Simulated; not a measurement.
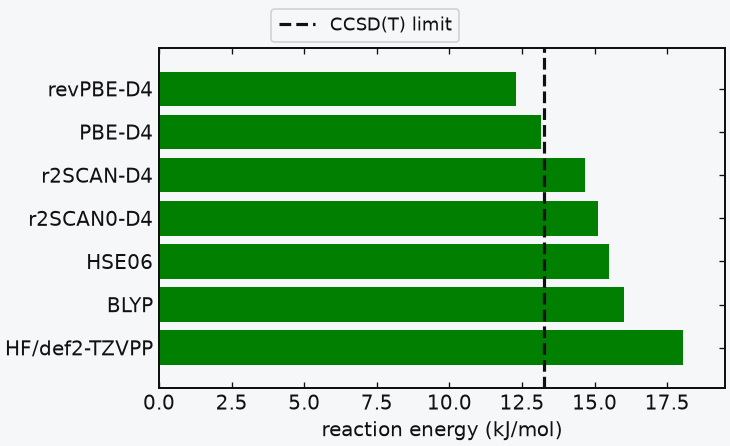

Electronic reaction energy of BSbNH₅ (N[BH][SbH2]) + CH₇BSi₂ ([SiH3]B1C[SiH2]1) → BSiSbNH₇ (N[B]([SiH3])[SbH2]) + CH₅BSi (B1C[SiH2]1) (SMILES in brackets) at several levels (functionals in def2-TZVPP unless a basis is named), isolated molecules at PBE0-D4 triple-zeta geometries, minima by their frequencies, no zero-point or thermal terms. The line is frozen-core CCSD(T) at the basis limit (MP2 extrapolated from triple and quadruple zeta, plus CCSD(T) less MP2 in a smaller set). No dispersion term is added to HSE06 and BLYP. Core potentials past Kr.

> What range do the values span, the line included?

From 12.3 kJ/mol (revPBE-D4) to 18.1 kJ/mol (HF/def2-TZVPP).

> Which level comes closest to the line (CCSD(T) limit), and which misses most?

Closest PBE-D4 (13.1 kJ/mol), against 13.3 kJ/mol; farthest HF/def2-TZVPP (18.1 kJ/mol).

Known limits of this run: outer-core shells are correlated without core-valence functions, which makes the correlated values less sure; spin-orbit coupling is left out, and with Sb it can shift these values.
